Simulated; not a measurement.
# A bimetallic surface: Li on Al(100), three quarters in the top layer, both faces, part 3 of 5

Aim: core-level shifts, shell centres and work function of Li on Al(100), three quarters in the top layer, both faces.

DFT, PBE, plane-wave PAW, default files, scalar-relativistic.

So far, work function, upper face (eV): step 2 (the clean face) 4.29; step 3 (relaxing the atoms) 3.62.

**4. Bands by layer (continued)**

The DOS has structure finer than the step of the table below, so its rows give means over 1 eV, whole bins alone (the curve runs from -12.1 to 3.48 eV). Peaks (eV: height): total -2.2: 8.42, -0.1: 11.9, 1.3: 10.6, 2.5: 13.4; Al 3p -2.2: 5.97, -0.1: 7.67, 1.3: 5.96, 2.5: 6.99; Al 3s -6.2: 2.33, -4.4: 2.66, -0.1: 2.53, 2.3: 2.44; Li 2s 0.0: 1.02, 1.8: 1.87, 2.4: 1.50, 3.2: 1.91; Li 2p* 2.5: 2.73.

* holds the states left over by the projection beside any projected weight of its own. DOS against E, zero at the Fermi level; means over each step; values in states/eV/cell:

```csv
E (eV),total,Al 3p,Al 3s,Li 2s,Li 2p*
-11,0.00250,5.3e-4,0.00176,2.1e-4,0
-10,1.11,0.402,0.639,0.0637,9.7e-4
-9,1.65,0.867,0.708,0.0685,0.00256
-8,3.03,1.69,1.20,0.139,0.00668
-7,2.94,1.76,1.07,0.0963,0.00971
-6,4.59,2.63,1.74,0.197,0.0211
-5,3.75,2.27,1.35,0.108,0.0272
-4,5.98,3.51,2.13,0.278,0.0643
-3,5.49,3.88,1.37,0.151,0.0871
-2,7.49,5.39,1.49,0.437,0.173
-1,6.89,4.72,1.40,0.483,0.282
0,8.61,5.48,1.80,0.797,0.545
1,8.11,4.41,1.60,1.22,0.879
2,10.4,5.02,2.10,1.49,1.81
```

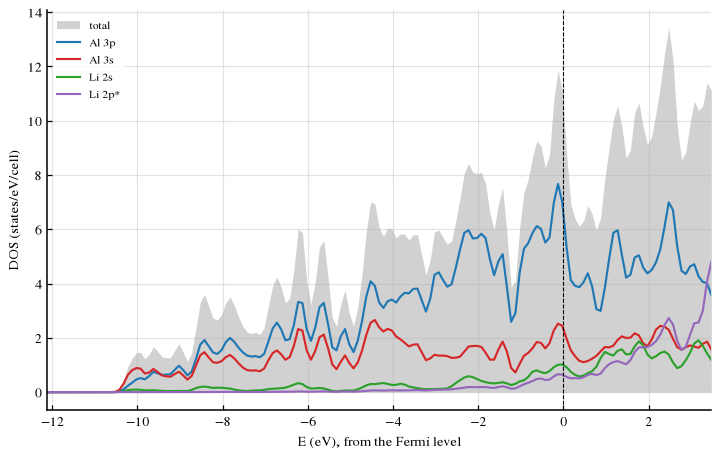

DOS against E.

Sums over each group's atoms; a table of it gives point samples, which can step over narrow peaks. The DOS of the group by E, zero at the Fermi level; 7 of 10 lines; values in states/eV:

```csv
E (eV),other layers: Al 3p,layer 2: Al 3p,layer 3: Al 3p,other layers: Al 3s,layer 3: Al 3s,layer 2: Al 3s,layer 1: Al 3p
-11,0,0,0,0,0,0,0
-10,0.163,0.144,0.114,0.219,0.382,0.209,0.0189
-9,0.244,0.230,0.341,0.173,0.301,0.162,0.0141
-8,0.447,0.396,0.750,0.496,0.202,0.414,0.0505
-7,0.491,0.454,0.647,0.386,0.230,0.341,0.0377
-6,0.885,0.825,0.780,0.678,0.339,0.443,0.0605
-5,0.671,0.607,0.569,0.456,0.217,0.388,0.0638
-4,1.29,1.10,0.806,0.861,0.467,0.567,0.194
-3,1.51,1.26,1.00,0.507,0.311,0.453,0.256
-2,2.14,1.52,1.42,0.673,0.302,0.428,0.617
-1,1.78,1.38,0.755,0.350,0.376,0.295,0.395
0,2.67,1.71,1.03,0.593,1.03,0.539,0.960
1,1.46,1.17,1.23,0.638,0.343,0.476,0.295
2,1.54,0.818,1.46,0.687,0.513,0.595,0.722
3,1.62,1.22,1.25,0.585,0.507,0.479,0.401
```

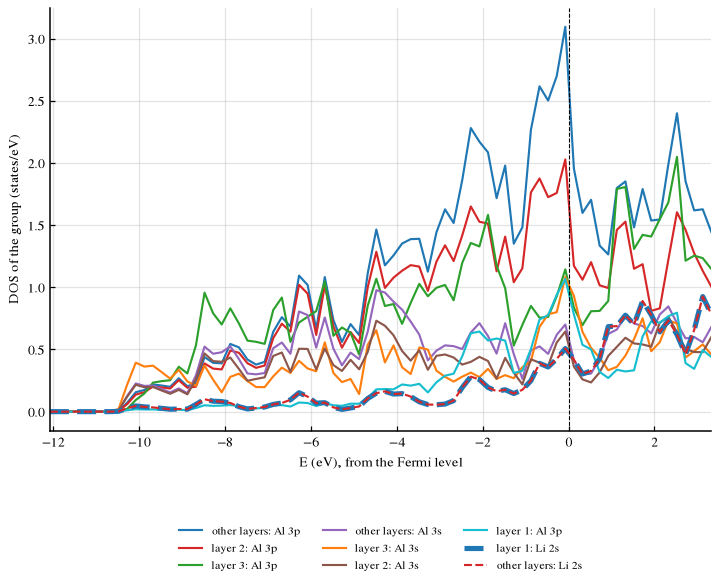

DOS of the group, plotted against E.

This run's widths, added to any smearing of the DOS itself: Gaussian 0.2 eV, Lorentzian 0.1 eV plus 0.03 an eV of depth. Table of intensity by binding energy, zero at the Fermi level; values in % of the maximum within 13 eV:

```csv
binding energy (eV),21.2 eV,40.8 eV,100 eV,1486.7 eV,8047.8 eV
0,60.8,60.1,59.9,60.6,56.0
2,67.7,81.5,85.1,81.9,73.6
4,59.6,67.1,67.7,94.2,93.5
6,44.7,49.9,50.5,73.5,73.4
8,30.4,32.0,32.5,50.2,50.7
10,15.4,13.8,13.5,26.8,28.3
12,-,0.701,0.709,1.17,1.19
```

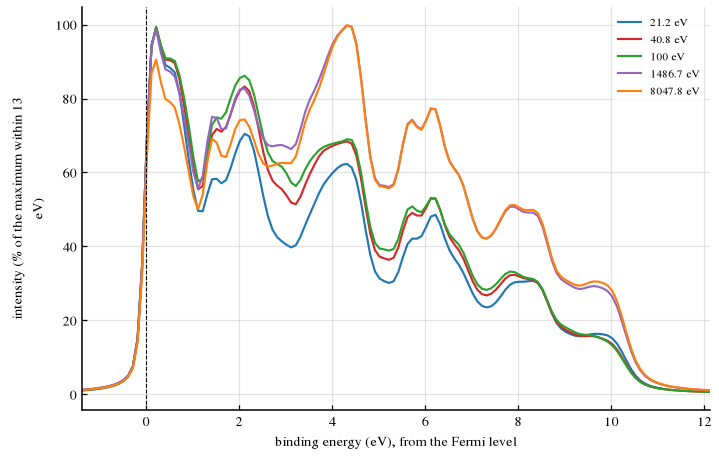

Intensity against binding energy.

Maxima picked by a test of local sharpness, so broad peaks and shoulders can be missing; peaks within 0.45 eV of a curve's cut are left out. Valence peaks, by row:

```csv
photon energy (eV),binding energy (eV),height (% of the maximum within 13 eV),main shell,its share (%)
21.2,9.65,16.4,Al 3s,69.17
21.2,8.3,30.73,Al 3s,60.78
21.2,8.05,30.47,Al 3s,61.95
21.2,6.2,48.86,Al 3s,61.05
21.2,4.3,62.36,Al 3s,60.81
21.2,2.15,70.66,Li 2s,42.41
21.2,1.45,58.67,Al 3s,45.13
21.2,0.2,100,Li 2s,49.78
40.8,7.9,32.4,Al 3s,57.1
40.8,6.2,53.39,Al 3s,57.17
40.8,5.7,49.14,Al 3s,57.92
40.8,4.35,68.45,Al 3s,55.53
40.8,2.15,83.27,Al 3p,50.77
40.8,1.5,71.91,Al 3p,49.96
40.8,0.2,100,Al 3p,49.83
100,7.85,33.29,Al 3s,51.69
100,6.15,53.45,Al 3s,52.03
100,5.7,50.96,Al 3s,51.17
100,4.35,69.12,Al 3s,50.46
100,2.1,86.18,Al 3p,64.92
100,1.5,74.91,Al 3p,63.3
100,0.2,100,Al 3p,65.02
1487,9.6,29.29,Al 3s,93.31
1487,7.85,50.9,Al 3s,90.04
1487,6.15,77.85,Al 3s,89.79
1487,5.7,74.49,Al 3s,89.48
1487,4.35,100,Al 3s,89.63
1487,2.9,67.49,Al 3s,81.55
1487,2.1,82.89,Al 3s,79.25
1487,1.45,75.84,Al 3s,81.4
1487,0.2,99.55,Al 3s,80.28
8048,9.65,30.59,Al 3s,98.99
8048,7.9,51.33,Al 3s,98.43
8048,6.15,77.77,Al 3s,98.35
8048,5.7,74.28,Al 3s,98.33
8048,4.35,100,Al 3s,98.34
8048,2.1,74.54,Al 3s,96.31
8048,1.45,69.69,Al 3s,96.78
8048,0.2,91.48,Al 3s,96.5
```

The planar mean, electrostatic potential oscillates, so the rows of the table below give means over windows of 2.21 Å about each position, cut where the curve ends. Its maxima inside the range that stand out by 2 % of the span (Å: eV): 7.8: -0.739, 10.0: -1.62, 12.1: -1.62, 14.3: -0.739. Its minima: 6.9: -4.72, 9.0: -5.86, 11.0: -5.99, 13.1: -5.86, 15.2: -4.72.

From the Fermi level. Table of planar mean, electrostatic potential by z; means over each step:

```csv
z (Å),"planar mean, electrostatic potential (eV)"
1.10,3.62
3.31,3.60
5.53,1.67
7.73,-3.33
9.95,-4.45
12.16,-4.45
14.37,-3.30
16.57,1.73
18.79,3.60
21.00,3.62
```

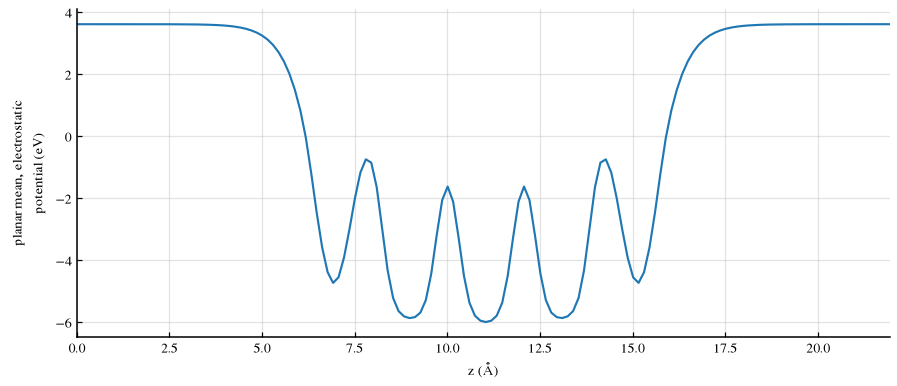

Planar mean, electrostatic potential against z.

Shapes are the site's partial DOS without matrix elements, which overweights lines from ligand s bands. The intensity by emission energy less the core level's binding energy, zero at the Fermi level; read off at these points; values in % of the unpolarised maximum:

```csv
emission energy less the core level's binding energy (eV),Al K-beta,"Al K-beta, E along x","Al K-beta, E along y","Al K-beta, E along z","Al L2,3"
-12.0,1.44,1.45,1.45,1.43,0.945
-10.0,9.66,9.82,9.82,9.33,27.2
-8.0,31.1,32.2,32.2,29.0,52.9
-6.0,49.2,48.8,48.8,49.8,77.4
-4.0,69.0,64.6,64.6,77.7,97.5
-2.0,99.9,94.2,94.2,111,72.6
-0.7,97.4,85.6,85.6,120,75.1
0.0,64.3,58.8,58.8,71.4,52.4
```

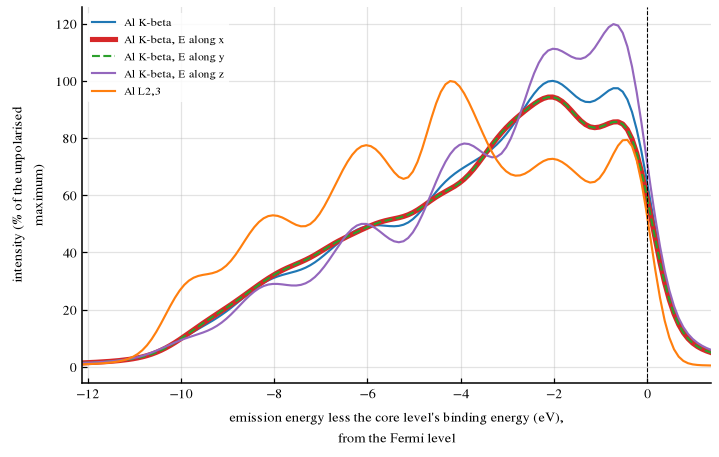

Intensity, plotted against emission energy less the core level's binding energy.

Window up to 3.5 eV. Shell moments, by row:

```csv
element,shell,occupied states an atom,centre of occupied part (eV),rms width of occupied part (eV),centre up to the window's top (eV),rms width up to the window's top (eV)
Al,3s,1.011,-4.534,2.77,-2.591,3.771
Al,3p,2.17,-3.489,2.561,-1.635,3.31
Li,2s,0.4095,-3.147,2.78,0.1257,3.035
Li,2p*,0.1587,-1.661,1.689,1.751,1.754
```

Shapes are the site's partial DOS without matrix elements, which overweights lines from ligand s bands. Emission peaks, by row:

```csv
line,energy (eV),height (%)
Al K-beta,-2.05,100
Al K-beta,-0.65,97.53
"Al K-beta, E along x",-2.05,94.38
"Al K-beta, E along x",-0.65,85.73
"Al K-beta, E along y",-2.05,94.38
"Al K-beta, E along y",-0.65,85.73
"Al K-beta, E along z",-8,29.01
"Al K-beta, E along z",-6.1,50.04
"Al K-beta, E along z",-3.9,78.11
"Al K-beta, E along z",-2,111.2
"Al K-beta, E along z",-0.7,119.9
"Al L2,3",-8,52.97
"Al L2,3",-6,77.49
"Al L2,3",-4.2,100
"Al L2,3",-2.05,72.75
"Al L2,3",-0.45,79.57
```

The spectra weight each projected shell by its atomic cross section (Dirac–Hartree–Slater) and angular factor, for linear light with the analyser at 10° from the polarisation. Broadening, on top of any smearing of the DOS itself: a Gaussian of 0.2 eV and a Lorentzian of 0.1 eV plus 0.03 times the binding energy (full widths), Fermi edge at 20 K. Each atom is damped by exp[−depth/(λ cos θ)], θ = 45° from the normal, λ from the universal curve. Curves are cut 10 eV under the photon energy, above any shell that the free atom's threshold puts out of reach, or at the lower edge of the window: 11.2 eV at 21.2 eV, 12.2 eV at 40.8 eV, 12.2 eV at 100 eV, 12.2 eV at 1486.7 eV and 12.2 eV at 8047.8 eV. A star in tables and legends marks shells that hold the states left over by the projection (2.0 % of the filled ones), a stand-in for orbitals that the files don't project on. Dipole terms alone, which is rough above 3 keV; no background, satellites or final-state effects.

Share of each shell in the spectrum's area (%), by photon energy:

```csv
shell,21.2 eV,40.8 eV,100 eV,1486.7 eV,8047.8 eV
Al 3s,52.2,45.4,40.7,85.8,97.7
Al 3p,13.3,42.9,55.7,13.6,2.2
Li 2s,32.8,11.4,3.6,0.5,0.2
Li 2p*,1.7,0.3,0.0,0.0,0.0
```

Cross sections used, in Mb an electron:

```csv
shell,21.2 eV,40.8 eV,100 eV,1486.7 eV,8047.8 eV
Al 3s,0.15,0.15,0.053,3.5e-4,4.3e-6
Al 3p,0.070,0.10,0.040,4.0e-5,1.0e-7
Li 2s,0.47,0.14,0.018,1.1e-5,4.6e-8
Li 2p*,0.075,0.011,8.0e-4,3.3e-8,2.3e-11
```

Regions along c: top from 12.6 to 19.2 Å, middle from 9.5 to 12.6 Å.

States with weight above 0.08 nearest the zero at M of the zone, within the window kept, -8.0 to 3.6 eV (levels that the program groups as degenerate share a row):

```csv
E (eV),"weight, total","weight, top","weight, middle"
-2.08,1.89,0.30,1.27
-0.95,0.93,0.39,0.16
-0.82,1.00,0.13,0.73
-0.55,0.94,0.14,0.67
-0.47,1.09,0.40,0.29
0.22,0.20,0.08,0.05
0.83,1.00,0.39,0.22
1.13,1.77,0.67,0.44
1.17,0.81,0.23,0.35
2.03,0.23,0.08,0.07
```

States with weight above 0.08 nearest the zero at Γ of the zone, within the window kept, -8.0 to 3.6 eV (levels that the program groups as degenerate share a row):

```csv
E (eV),"weight, total","weight, top","weight, middle"
-3.78,0.39,0.15,0.09
-2.93,0.56,0.23,0.10
-1.42,0.39,0.19,0.01
-1.13,0.81,0.31,0.20
0.22,0.25,0.13,0.00
1.68,0.72,0.30,0.08
1.88,0.41,0.14,0.12
2.76,0.19,0.08,0.00
3.42,0.97,0.13,0.03
3.46,0.83,0.29,0.05
```

States with weight above 0.08 nearest the zero at X of the zone, within the window kept, -8.0 to 3.6 eV (levels that the program groups as degenerate share a row):

```csv
E (eV),"weight, total","weight, top","weight, middle"
-1.42,0.28,0.10,0.09
-1.13,0.08,0.04,0.01
-0.95,0.53,0.17,0.19
-0.95,0.50,0.18,0.14
-0.47,0.45,0.16,0.13
0.22,0.27,0.09,0.10
1.13,0.11,0.04,0.02
1.65,0.50,0.16,0.17
1.68,0.13,0.05,0.02
1.88,0.28,0.13,0.01
```

The largest force component on a free atom is 0.044 eV/Å, a little over the usual target of 0.03 eV/Å. At the Fermi level the DOS is 10.56 states/eV a cell, and on the broadened curves Al 3p holds 63 % of the total there.

**5. Z+1 stand-in on atom 3**

System of this step: Li5BeAl14. The cell holds 20 atoms: 5 Li, 1 Be and 14 Al. Its edges and angles: a = 5.713 Å, b = 5.713 Å, c = 22.080 Å, α = 90.0°, β = 90.0°, γ = 90.0°. It derives from Al. Regions: L1, 4 atoms (1 Al, 1 Be and 2 Li); L2, 4 atoms (4 Al); L3, 4 atoms (4 Al); rest, 8 atoms (5 Al and 3 Li). Vacuum lies along c.

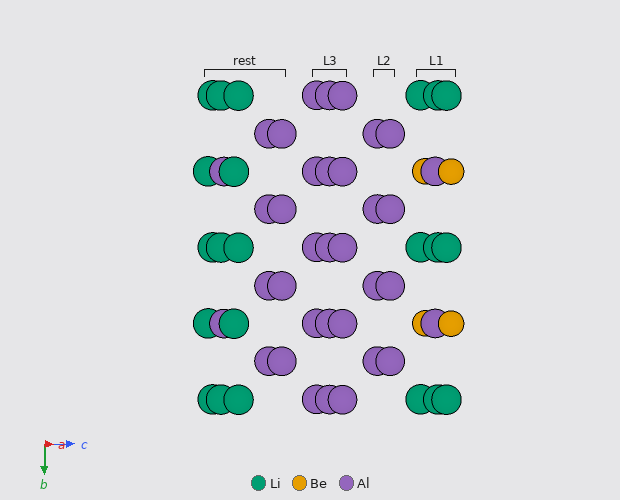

The cell of this step (lithium teal, beryllium orange, aluminium purple). 1×2×1 cells are drawn. Some periodic images of atoms are drawn too.

An atom with a screened core hole acts much like the next element, so total energies with that element on different sites give core-level shifts.

input.yaml

```yaml
crystal:
  lattice:
    - [5.713422792, 0.0, 0.0]
    - [0.0, 5.713422792, 0.0]
    - [0.0, 0.0, 22.08]
  atoms:
    - { symbol: Li, position: [0.0, 0.0, 0.6795428987] }
    - { symbol: Li, position: [0.5, 0.0, 0.6875201111] }
    - { symbol: Be, position: [0.0, 0.5, 0.6875201111] }
    - { symbol: Al, position: [0.5, 0.5, 0.6824964646] }
    - { symbol: Al, position: [0.2522251104, 0.2522251104, 0.5935817567] }
    - { symbol: Al, position: [0.7477748896, 0.2522251104, 0.5935817567] }
    - { symbol: Al, position: [0.2522251104, 0.7477748896, 0.5935817567] }
    - { symbol: Al, position: [0.7477748896, 0.7477748896, 0.5935817567] }
    - { symbol: Al, position: [0.0, 0.0, 0.5] }
    - { symbol: Al, position: [0.5, 0.0, 0.5] }
    - { symbol: Al, position: [0.0, 0.5, 0.5] }
    - { symbol: Al, position: [0.5, 0.5, 0.5] }
    - { symbol: Al, position: [0.2522251104, 0.2522251104, 0.4064182433] }
    - { symbol: Al, position: [0.7477748896, 0.2522251104, 0.4064182433] }
    - { symbol: Al, position: [0.2522251104, 0.7477748896, 0.4064182433] }
    - { symbol: Al, position: [0.7477748896, 0.7477748896, 0.4064182433] }
    - { symbol: Li, position: [0.0, 0.0, 0.3204571013] }
    - { symbol: Li, position: [0.5, 0.0, 0.3124798889] }
    - { symbol: Li, position: [0.0, 0.5, 0.3124798889] }
    - { symbol: Al, position: [0.5, 0.5, 0.3175035354] }
kpoints:
  mp_grid: { grid: [8, 8, 1] }
scf:
  occupations: { method: fermi_dirac, width: 0.05 }
  n_extra_bands: 18
hamiltonian:
  xc: pbe
  pseudopotentials: { kind: paw }
output:
  forces: true
  write_potential: true
  volumetric_format: []
```

Started as:

```sh
dft run input.yaml --threads 4 --pin off --max-ram 12288MiB --backend cpu --events-out ev --progress --plain --runs-dir out
```

Numbers of over 12 decimals in the logs are rounded to 6 here.

Output:

```text
[...]
Crystal: 20 atoms, lattice volume = 720.762 Å³
Basis set: ecut = 420 eV, 14181 PW (Γ), exchange–correlation on 80×80×300 points (8 copies of the dense FFT grid, shifted against one another)
Bands: 48, of which v1, the nominal top of the filled ones, is band 30 counted from 1 (29 counted from 0)
Symmetry: 4 space group operations
[...]
k-points: 25 of 64
[...]
SCF iter   1: F=—  HF=-8638.428133 eV  |F-HF|=—  |Δ(HF+E_count)|=         —  Δρ=2.02e-3  dr2=6.49e-1  ethr=1.77e-3  ⟨swp⟩=10.0  Hψ=6987  notcnv=0  defer=49
[...]
SCF iter   7: F=-8638.389352 eV  HF=-8638.389352 eV  |F-HF|=2.91e-9  |Δ(HF+E_count)|=   3.00e-7  Δρ=9.77e-7  dr2=2.52e-8  ethr=1.69e-10  ⟨swp⟩=31.4  Hψ=11833  notcnv=0
SCF 1 converged in 7 iterations: F = -8638.389352 eV  dr2 = 2.52e-8
[...]
SCF converged after 7 iterations
Free energy (F): -8638.389352 eV
[...]
Internal energy: -8638.321537 eV  (E = F + TS)
E sigma→0 (E₀):  -8638.355444 eV
Entropy (-TS):   -0.067815 eV (-3.391 meV/atom)
Fermi energy:    0.814270 eV
[...]
--- Forces (eV/Å), atoms counted from 1 ---
  atom   1  Li     0.00000000     0.00000000     0.21300773
  atom   2  Li     0.00000000     0.00000000     0.01606746
  atom   3  Be     0.00000000     0.00000000    -1.11299795
  atom   4  Al     0.00000000     0.00000000     0.18381900
  atom   5  Al    -0.18007568     0.05618442     0.16918334
  atom   6  Al     0.18007568     0.05618442     0.16918334
  atom   7  Al    -0.18007568    -0.05618442     0.16918334
  atom   8  Al     0.18007568    -0.05618442     0.16918334
  atom   9  Al     0.00000000     0.00000000     0.02285241
  atom  10  Al     0.00000000     0.00000000    -0.11064549
  atom  11  Al     0.00000000     0.00000000    -0.05084802
  atom  12  Al     0.00000000     0.00000000    -0.02843341
  atom  13  Al    -0.03914726    -0.02824525     0.05204729
  atom  14  Al     0.03914726    -0.02824525     0.05204729
  atom  15  Al    -0.03914726     0.02824525     0.05204729
  atom  16  Al     0.03914726     0.02824525     0.05204729
  atom  17  Li     0.00000000     0.00000000     0.00479170
  atom  18  Li     0.00000000     0.00000000     0.00822635
  atom  19  Li     0.00000000     0.00000000     0.00158857
  atom  20  Al     0.00000000     0.00000000    -0.03226290
  max |Σ_I F_I| component: 8.80e-5 eV/Å
--- Band table (eV; the first three rows and the last of 25) ---
  k-point 0: bands = [... 26 lower, -0.1599, -0.0198, 0.1787, 0.2503, 0.3306, 0.7855, 1.6233, 1.7523, ... 14 higher]
  k-point 1: bands = [... 26 lower, -0.0661, -0.0185, 0.1378, 0.6537, 0.8279, 1.0078, 1.2848, 1.5693, ... 14 higher]
  k-point 2: bands = [... 26 lower, 0.0450, 0.1973, 0.5284, 0.5514, 1.0687, 1.3295, 1.7890, 1.8403, ... 14 higher]
  k-point 24: bands = [... 26 lower, 0.8531, 1.1559, 1.1997, 1.3161, 2.0116, 2.0214, 2.0380, 2.0539, ... 14 higher]
```

It took 47 s on 4 threads of Arm Neoverse N1, shared host; peak memory 1.5 GiB; 3 min of CPU time.

Numbers from this step:

```yaml
free_energy: -8638.3894 eV
energy_at_zero_smearing: -8638.3554 eV
smearing_term_ts: 0.06781 eV
fermi_energy: 0.8143 eV
symmetry_operations: 4
```

(Continued in part 4 of 5.)

[Logs are printed without paths, hosts, clocks, repeated set-up lines and the standing remarks that a program may print on its own settings, such as how far it seeks lower states.]

[Hosts, paths, dates, database ids (printed as entryN), source tags and the programs' standing remarks are cut or masked in the printed files.]

[Maps of the electrostatic potential energy from the program leave out the sawtooth potential of an applied field or a dipole correction, so their vacuum need not be flat; work functions include it.]
